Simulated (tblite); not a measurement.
# Run report: BSi2H6F, polarizability calculation

System: BSi2H6F, SMILES FB([SiH3])[SiH3].
Method: GFN1-xTB, R-SCC (tblite 0.8.0).

The geometry comes from this level: GFN2-xTB.

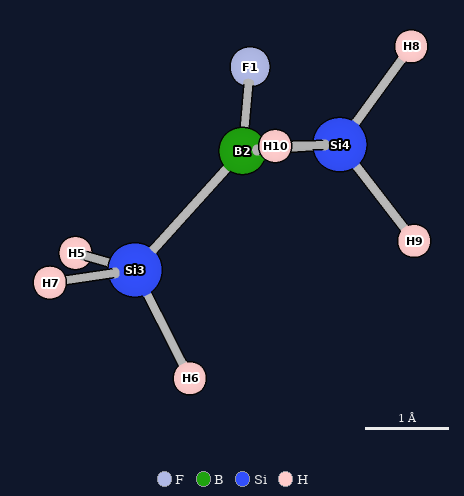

Fig. 1: The structure (ball-and-stick view, seen at a tilt; atoms are numbered from 1 in the order of the input).

## Input (xtb_job.py)
```python
import json
import numpy as np
from tblite.interface import Calculator
from tblite.library import ffi
from tblite.interface import symbols_to_numbers

symbols = list(map(str, np.loadtxt("start.xyz", skiprows=2, usecols=0, dtype=str, ndmin=1)))
numbers = np.array(symbols_to_numbers(symbols))
positions = np.loadtxt("start.xyz", skiprows=2, usecols=(1, 2, 3), ndmin=2) / 0.529177210903

def dipole(field):
    xtb = Calculator("GFN1-xTB", numbers, positions, charge=0, uhf=0)
    xtb.set("verbosity", 0)
    xtb.set("accuracy", 0.01)
    xtb.add("electric-field", ffi.new("double[3]", list(field)))
    return xtb.singlepoint()

F = 0.001  # field step, atomic units
sp = dipole([0.0, 0.0, 0.0])
alpha = np.array([(dipole(F * v).get('dipole') - dipole(-F * v).get('dipole')) / (2 * F) for v in np.eye(3)])
print(f"E = {sp.get('energy'):.8f} Eh")
print("polarizability tensor (bohr^3)")
for row in alpha:
    print("".join(f"{v:12.4f}" for v in row))
w = np.linalg.eigvalsh((alpha + alpha.T) / 2)
print("principal values", np.round(w, 3), " isotropic %.3f" % w.mean())
out = {k: np.asarray(sp.get(k)).tolist() for k in ("energy", "gradient", "charges", "dipole", "orbital-energies", "orbital-occupations")}
out.update(symbols=symbols, positions=(positions * 0.529177210903).tolist(), alpha=alpha.tolist())
json.dump(out, open("results.json", "w"))
```

## File start.xyz
```
10
start geometry
F     -0.966440    -1.229350    -1.359050
B     -0.345900    -0.440300    -0.487470
Si    -0.039470     1.443590    -1.053070
Si     0.176920    -1.268480     1.245820
H     -0.553650     1.776930    -2.387230
H     -0.666070     2.395090    -0.123600
H      1.392740     1.775050    -1.071100
H     -0.184950    -2.684640     1.385980
H     -0.442010    -0.573420     2.384290
H      1.628840    -1.194480     1.465430
```

Run on 1 thread of Intel Xeon @ 2.50GHz (Skylake/Cascade Lake), 189 GiB of memory available, shared host.

Launched with:
```bash
python xtb_job.py
```

## Log
```
E = -13.50649307 Eh
polarizability tensor (bohr^3)
     73.8819     -1.4614      0.5012
     -1.4614     87.3546    -12.2000
      0.5012    -12.2000     83.3963
principal values [72.72  74.092 97.821]  isotropic 81.544
```

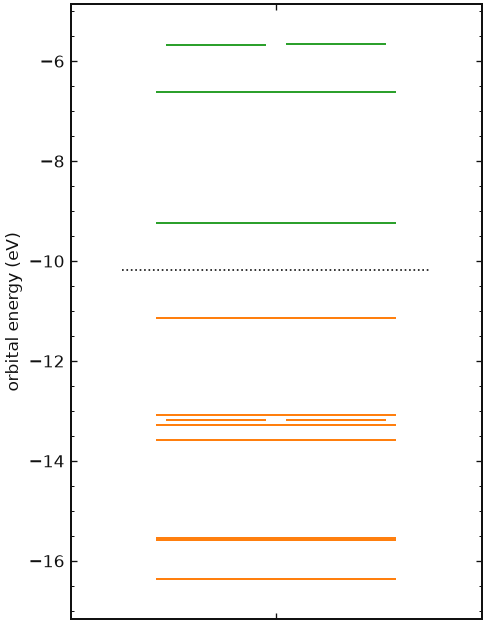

Fig. 2: Orbital energies near the frontier; the dotted line parts filled from empty levels, and levels within 0.02 eV of each other stand side by side. Highest filled −11.14 eV, lowest empty −9.23 eV, 1.91 eV apart.

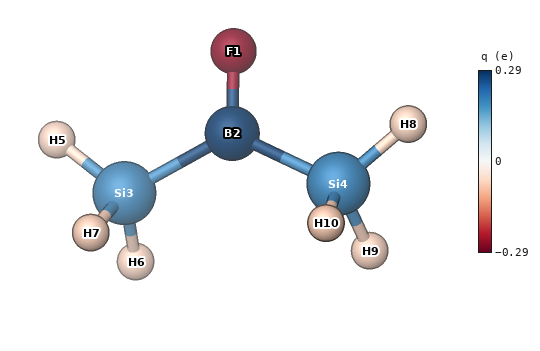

Fig. 3: Mulliken charges, as the colour of each atom (ball-and-stick view, seen at a tilt; atoms are numbered from 1 in the order of the input). By element: F −0.26, B +0.28, Si +0.20 and H −0.07 to −0.06 e.

## Key numbers

| quantity | value |
| --- | --- |
| outcome | converged |
| total energy | −13.506493 hartree |
| basis functions | 38 |
| largest force | 1.322 eV/Å |
| HOMO | −11.14 eV |
| LUMO | −9.23 eV |
| dipole moment | 0.06 D |
| peak memory | 0.067 GiB |

Run time: the tblite run behind this (10 atoms in its input) needed 0.46 s of wall time on one thread of Intel Xeon at 2.5 GHz (Skylake/Cascade Lake). The machine was shared, so the time is rough.
